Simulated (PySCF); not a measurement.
# C4H5F3: spin–spin coupling calculation

System: C4H5F3.
Method: B97-D/pcSseg-1 indirect spin-spin coupling, non-relativistic, gas phase (PySCF 2.14.0).

Some settings of this run were made unusual or wrong on purpose. The geometry comes from this level: GFN2-xTB.

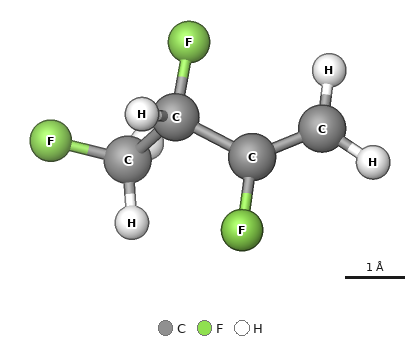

**Figure 1.** The structure as given in the input (ball-and-stick view, seen at a tilt). Bond lengths as drawn: C–C 1.32 to 1.53 Å, C–F 1.35 to 1.37 Å and C–H 1.07 to 1.10 Å.

## Input
```
{"job": {"kind": "j", "xc": "B97-D", "basis": "pcSseg-1", "scf": {"damp": 0.9, "max_cycle": 77}}, "charge": 0, "multiplicity": 1}
C      1.949491    -0.228348    -0.525792
C      0.809617    -0.555440     0.046116
F      0.477988    -1.850653     0.251362
C     -0.265447     0.373542     0.545455
F      0.153395     1.671205     0.383302
C     -1.581574     0.149360    -0.204603
F     -2.635316     0.637609     0.517196
H      2.202062     0.803485    -0.678760
H      2.650142    -0.980355    -0.838657
H     -0.432647     0.224645     1.622185
H     -1.759101    -0.921154    -0.347230
H     -1.567411     0.675418    -1.164213
```

The first line tells a small driver script what to run in PySCF; the rest is the geometry in Å.

Run on 1 CPU thread, shared host.

Launched with:
```bash
OMP_NUM_THREADS=1 python <driver script> task.json out
```

## The program's output
```
damping 0.90 in the first 6 cycles
final grid: 106504 points
cycle   1  E = -454.4923738142  dE =  7.645e-01  |g| = 8.737e-01  |ddm| = 3.016e+00
cycle   2  E = -454.5506936396  dE = -5.832e-02  |g| = 6.390e-01  |ddm| = 1.530e-01
cycle   3  E = -454.5810627361  dE = -3.037e-02  |g| = 4.709e-01  |ddm| = 1.159e-01
cycle   4  E = -454.5971448622  dE = -1.608e-02  |g| = 3.508e-01  |ddm| = 8.807e-02
cycle   5  E = -454.6058661170  dE = -8.721e-03  |g| = 2.647e-01  |ddm| = 6.732e-02
cycle   6  E = -454.5907529944  dE =  1.511e-02  |g| = 4.191e-01  |ddm| = 5.704e-01
cycle   7  E = -454.5175853206  dE =  7.317e-02  |g| = 7.809e-01  |ddm| = 8.194e-01
cycle   8  E = -454.6157401215  dE = -9.815e-02  |g| = 9.456e-02  |ddm| = 5.343e-01
cycle   9  E = -454.6180197343  dE = -2.280e-03  |g| = 2.260e-02  |ddm| = 9.383e-02
cycle  10  E = -454.6181287913  dE = -1.091e-04  |g| = 7.830e-03  |ddm| = 2.218e-02
cycle  11  E = -454.6181421045  dE = -1.331e-05  |g| = 1.496e-03  |ddm| = 6.767e-03
cycle  12  E = -454.6181423458  dE = -2.413e-07  |g| = 8.851e-04  |ddm| = 1.447e-03
cycle  13  E = -454.6181424741  dE = -1.282e-07  |g| = 8.110e-05  |ddm| = 5.913e-04
cycle  14  E = -454.6181424752  dE = -1.176e-09  |g| = 2.958e-05  |ddm| = 8.538e-05
cycle  15  E = -454.6181424754  dE = -1.774e-10  |g| = 6.317e-06  |ddm| = 3.133e-05
converged SCF energy = -454.6181424754

Indirect spin-spin couplings (Hz)
  i      j    bonds     total        FC       PSO       DSO        SD
  0 C    1 C    1    110.643   118.390    -8.007     0.260         -
  0 C    2 F    2     14.861    26.809   -21.701    -0.256    10.009
  0 C    3 C    2      2.442     2.656    -0.206    -0.009         -
  0 C    4 F    3      4.496     5.801    -1.280     0.057    -0.083
  0 C    5 C    3      3.359     3.325     0.069    -0.035         -
  0 C    6 F    4      2.028     1.846     0.896    -0.287    -0.427
  0 C    7 H    1    160.090   158.609     0.711     0.770         -
  0 C    8 H    1    160.468   158.903     0.833     0.732         -
  0 C    9 H    3      4.783     4.818     0.333    -0.369         -
  1 C    2 F    1   -247.610  -242.464    -9.010     0.968     2.896
  1 C    3 C    1     69.484    70.644    -1.532     0.372         -
  1 C    4 F    2     24.608    30.039    -5.270     0.183    -0.343
  1 C    5 C    2     -0.121    -0.133    -0.081     0.093         -
  1 C    6 F    3     12.669    13.084    -0.442    -0.210     0.237
  1 C    7 H    2      4.936     6.585    -1.427    -0.223         -
  1 C    8 H    2     -7.906    -6.287    -1.306    -0.313         -
  1 C    9 H    2     -7.789    -7.810    -0.141     0.163         -
  1 C   10 H    3      0.479     0.418    -0.222     0.283         -
  1 C   11 H    3      0.194     0.149    -0.057     0.101         -
  2 F    3 C    2     27.895    33.321    -5.146     0.145    -0.425
  2 F    4 F    3    -20.168   -10.659   -25.079    -1.407    16.977
  2 F    5 C    3     -0.778    -0.436    -0.211     0.140    -0.271
  2 F    6 F    4      0.634     0.344     1.594    -0.645    -0.659
  2 F    7 H    3     31.155    36.206    -3.395    -2.256     0.601
  2 F    8 H    3      9.351    15.076    -4.500    -0.229    -0.995
  2 F    9 H    3     -2.193    -2.480     0.568     0.118    -0.399
  2 F   10 H    4      4.485     4.700    -1.472     1.507    -0.249
  2 F   11 H    4      2.667     2.770     1.040    -0.724    -0.420
  3 C    4 F    1   -196.412  -235.641    19.580     1.008    18.641
  3 C    5 C    1     52.808    54.014    -1.537     0.331         -
  3 C    6 F    2     22.695    22.551    -1.421     0.118     1.447
  3 C    7 H    3      1.200     1.258    -0.087     0.029         -
  3 C    8 H    3      3.586     3.730     0.270    -0.414         -
  3 C    9 H    1    165.899   164.965    -0.490     1.424         -
  3 C   10 H    2      5.594     5.666    -0.222     0.150         -
  3 C   11 H    2     -3.387    -3.294    -0.190     0.097         -
  4 F    5 C    2     21.586    20.317    -0.349     0.086     1.532
  4 F    6 F    3     -9.016    -3.778    -3.392    -0.327    -1.520
  4 F    7 H    4      6.743     7.218    -1.884     1.347     0.062
  4 F    8 H    4      6.036     6.255     1.208    -1.373    -0.054
  4 F    9 H    2     39.728    35.184     8.399    -0.597    -3.258
  4 F   10 H    3     32.679    34.207     0.618    -1.857    -0.290
  4 F   11 H    3     18.073    17.534     0.589     0.470    -0.520
  5 C    6 F    1   -184.814  -226.131    21.919     0.795    18.603
  5 C    7 H    4     -1.216    -1.203     0.113    -0.126         -
  5 C    8 H    4     -1.044    -1.026     0.228    -0.245         -
  5 C    9 H    2     -5.081    -4.960    -0.193     0.073         -
  5 C   10 H    1    152.190   151.270    -0.248     1.169         -
  5 C   11 H    1    156.585   155.724    -0.301     1.163         -
  6 F    8 H    5      1.728     1.707     1.122    -1.131     0.030
  6 F    9 H    3     13.980    13.403     0.597     0.525    -0.545
  6 F   10 H    2     43.080    38.116     9.091    -0.984    -3.143
  6 F   11 H    2     43.812    38.143     9.711    -1.033    -3.009
  7 H    8 H    2     -5.896    -5.852     3.381    -3.425         -
  7 H    9 H    4     -2.166    -1.915     1.043    -1.294         -
  8 H    9 H    4     -2.332    -2.049     1.383    -1.667         -
  9 H   10 H    3      0.109     0.117     0.537    -0.545         -
  9 H   11 H    3      5.178     5.563     2.199    -2.584         -
 10 H   11 H    2     -8.114    -8.044     1.824    -1.894         -
```

## What the run reported

- outcome: converged
- total energy: −454.618142 hartree
- HOMO: −6.67 eV
- LUMO: −1.00 eV
- dipole moment: 1.45 D
- wall time: 20 s
- peak memory: 0.5 GiB

Some settings of this run were drawn to be unusual or wrong. It converged; results that depend on the unusual settings are not reference values.

Hardware used: one thread of AMD EPYC 7B13. The machine was shared with other jobs.
